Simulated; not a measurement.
# Band structure of 1T-MgBr₂ monolayer

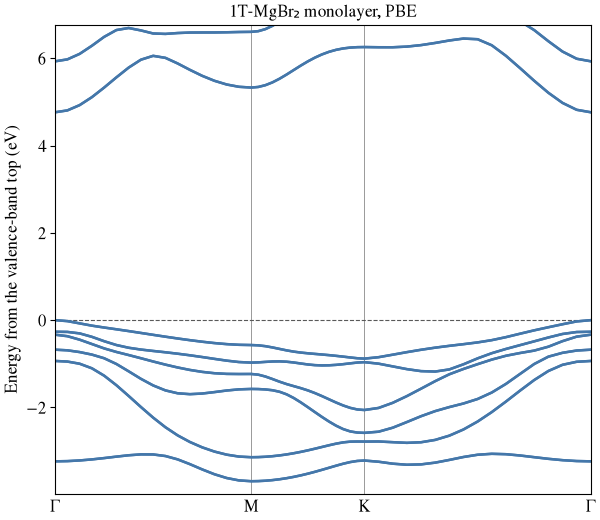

1T-MgBr₂ monolayer; a = 3.773 Å in the plane. These bands were taken from a PBE calculation with spin–orbit coupling by the program (a plane-wave cutoff of 420 eV and 12 × 12 × 1 k-points). Zero is the top of the valence band.

Both band edges lie at Γ on this path. The gap is 4.76 eV and direct on this path, to within 0.01 eV. The top valence bands (6 of them) reach down to −3.7 eV. Gaps from PBE tend to fall short of measured ones, often by a third or more.

Measured cost: 57 s on 4 threads of Arm Neoverse N1, shared host (SCF and bands, PBE, spin-orbit, MgBr2, 3 atoms, k-mesh 12×12×1, cutoff 420 eV).
